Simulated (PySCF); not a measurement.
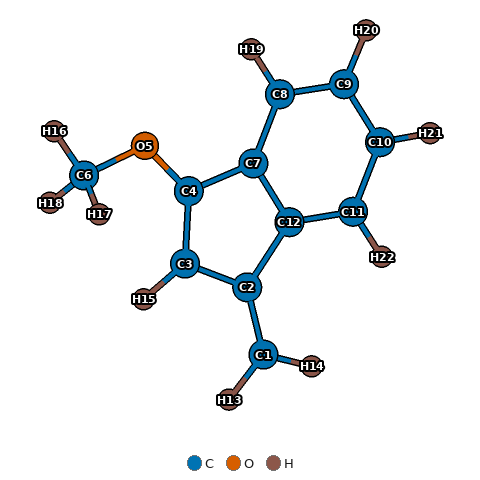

Geometry used (C₁₁H₁₀O, SMILES C=C1C=C(OC)c2ccccc21).

GIAO shifts, PBE0/pcSseg-1 (IEF-PCM chloroform) with PySCF 2.14.0, at a PBE0-D3(BJ)/def2-SVP geometry (no frequency check), against TMS for ¹H computed at the same level. fully decoupled, line heights follow the number of nuclei, widths are arbitrary (no quadrupolar broadening); values of one conformer, averaged over methyl-type rotors and exact or near symmetry; other conformers aren't averaged in.

Q: Which ¹H signals does it give?

A: 8 signals.


```csv
δ (ppm),nuclei,atoms
7.87,1,H22
7.58,1,H19
7.54,1,H20
7.50,1,H21
6.29,1,H14
5.90,1,H13
5.70,1,H15
3.96,3,"H16, H17, H18"
```

The order of signals that lie close, as those under 0.08 ppm apart, is within the error of the method.

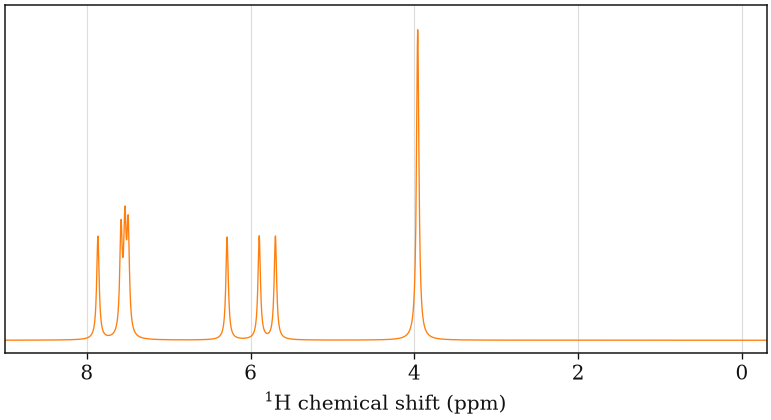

Timing: the PBE0/pcSseg-1 NMR shielding run behind this (22 atoms in its input) needed 60 s of wall time on one thread of Arm Neoverse V2, with a peak memory of 1.3 GiB. The host was shared, so the time is rough.
